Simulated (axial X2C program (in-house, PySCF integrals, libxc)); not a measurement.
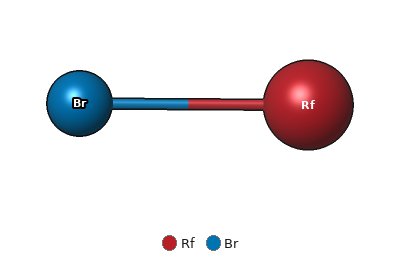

Figure 1. The molecule at the reference distance of 2.414 Å.

**Relativistic diatomic calculation, with input and output: RfBr⁺**

System: RfBr⁺, single determinant with Ω = 0. The distance is the PBE0 minimum at charge 1.
Method: expectation values, HF and Kohn-Sham, two-component X2C with atomic mean-field Coulomb and Gaunt terms, Rf dyall-cv3z, Br dyall-cv3z (cores contracted) (axial X2C program (in-house, PySCF integrals, libxc)).

### Key numbers

- outcome: converged
- hardware: 1 thread of Arm Neoverse V2, 24 GiB of memory available, shared host
- wall time: 7.4 s
- peak memory: 0.81 GiB

### Input file
```
{"zs": [104, 35], "q": 1, "bas": ["dyall-cv3z", "dyall-cv3z"], "r0": 2.71, "levels": ["PBE0", "HF", "PBE", "PBE50", "B3LYP"], "nst": 2}
```

The line is the task of a batch: nuclear charges, charge, bases, the levels to run, a first guess of the distance and further settings. This report covers the levels named above. The log is that of the reference distance, started from orbitals converged before.

Launched within a batch (the task file carries these settings):
```bash
python <driver script> task.json out
```

### The program's output
```
two-component X2C + atomic mean field  PBE0
basis functions 324  fitting functions 1539  grid points 5801
iter        total energy     max residual
   1     -41244.655991215     7.49e-05
   2     -41244.655991215     2.57e-06
converged
one-electron -57321.50259810  Coulomb 16038.50707946  exact exchange -174.41771427  xc functional -536.63170560  nuclear repulsion 797.93084000  atomic mean-field constant -48.54189270
```

### Expectation values by level of theory

```
                                             quantity   PBE0     HF    PBE  PBE50  B3LYP
effective field for an electron dipole moment (GV/cm)      –      –      –      –      –
           field gradient at the first nucleus (a.u.)  −9.28  −15.0  −7.92  −10.9  −9.05
          field gradient at the second nucleus (a.u.)  0.871  0.771  0.742  0.966  0.802
                           A∥/gI, first nucleus (MHz)      –      –      –      –      –
                          A∥/gI, second nucleus (MHz)      –      –      –      –      –
```

Each column comes from one determinant, in a basis with contracted cores. A dash marks a value that vanishes by symmetry, wasn't computed or didn't converge. The spread over the levels shows only part of the uncertainty.

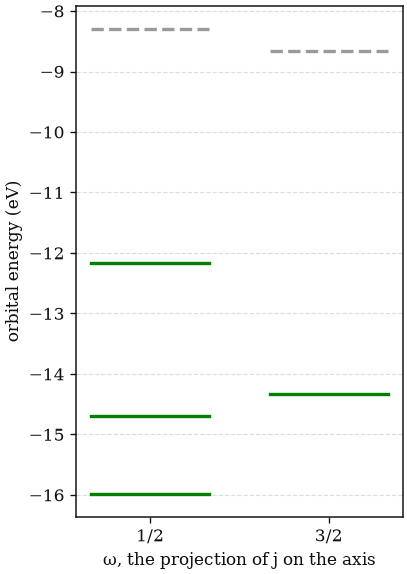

Figure 2. Orbital energies (PBE0) near the frontier at 2.41 Å, filled (solid) and empty (dashed); the Kramers partners at −ω are degenerate and not drawn. The highest filled spinor (1/2; 63 % Rf s, 25 % Rf d) lies at −12.17 eV, the lowest empty one (3/2; 97 % Rf d) at −8.67 eV.
